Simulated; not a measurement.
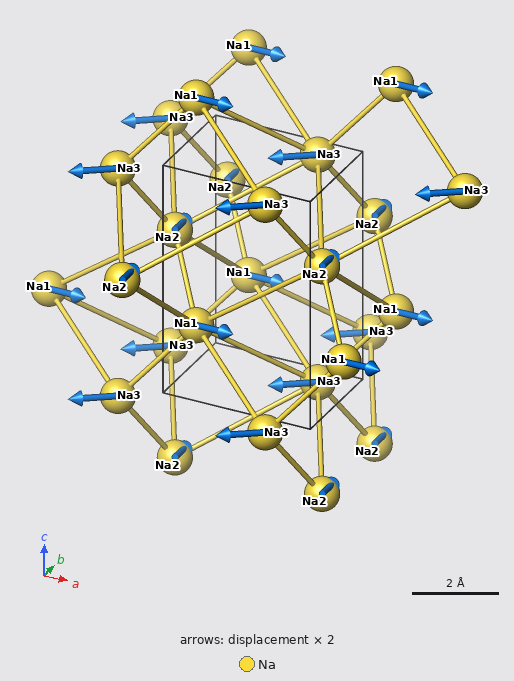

This is a relaxation of a crystal of Na (built on the trigonal selenium_152 type) (coarse preliminary run). The starting structure is drawn; blue arrows show the displacements (the part carried along by the change of the cell is left out), 2 times their true length.

The picture is a ball-and-stick view of the cell of the calculation, seen slightly off an axis.

Case: trigonal selenium type (P3_121, No. 152).

Method: DFT PBEsol, scalar-relativistic, plane waves, PAW.

The input:
```yaml
crystal:
  lattice:
    - [4.8635901955, 0.0, 0.0]
    - [-2.4317950978, 4.211992663, 0.0]
    - [0.0, 0.0, 5.5179058849]
  atoms:
    - { symbol: Na, position: [0.2254, 0.0, 0.3333333333] }
    - { symbol: Na, position: [0.0, 0.2254, 0.6666666667] }
    - { symbol: Na, position: [0.7746, 0.7746, 0.0] }
basis:
  ecutwfc: 420
kpoints:
  mp_grid: { grid: [6, 6, 4] }
hamiltonian:
  xc: pbesol
scf:
  occupations: { method: gaussian, width: 0.1 }
  lower_state_search: "off"
output:
  forces: true
  stress: true
  eigenvalues: true
relax:
  adjacent_minimum: "off"
  f_tol: 0.04
  max_steps: 70
  cell: { stress_tol: 0.4 }
```

> What happened in the run?

After 11 accepted moves (14 points after the start) the energy has fallen by 362 meV per atom. Largest force component: 1.1 eV/Å at the start, 0.00055 eV/Å at the end. The pressure goes from 1.48 to 0.10 GPa. The line search rejected the trial step at point 10 of the run. The SCF was repeated twice at an unchanged geometry on a basis and grid sized afresh for the cell, which shifted the energy by 4.7 meV per atom at most. The largest moves relative to the cell, 0.61 Å, are those of Na1, Na2 and Na3. Na1 goes along +a. The volume changes by −4.3 %, with a = b 4.864 → 5.685 Å (+16.9 %), c 5.518 → 3.867 Å (−29.9 %). Some distances before and after: Na1–Na1 5.518 → 3.867 Å, Na1–Na2 2.644 → 3.525 Å, Na1–Na2 (another image) 3.827 → 3.526 Å. Bond angles that change, for instance: Na2–Na1–Na3 103.1° → 72.6°, Na2–Na1–Na2 78.9° → 107.4°, Na2–Na1–Na3 99.0° → 72.6°. The space group (tolerance 0.01 Å) goes from P3_121 (No. 152) to R-3m (No. 166).

Run time: the PBEsol cell relaxation behind this (3 atoms in its input) needed 25 s (wall time) on one thread (processor not recorded). The program was a development build.
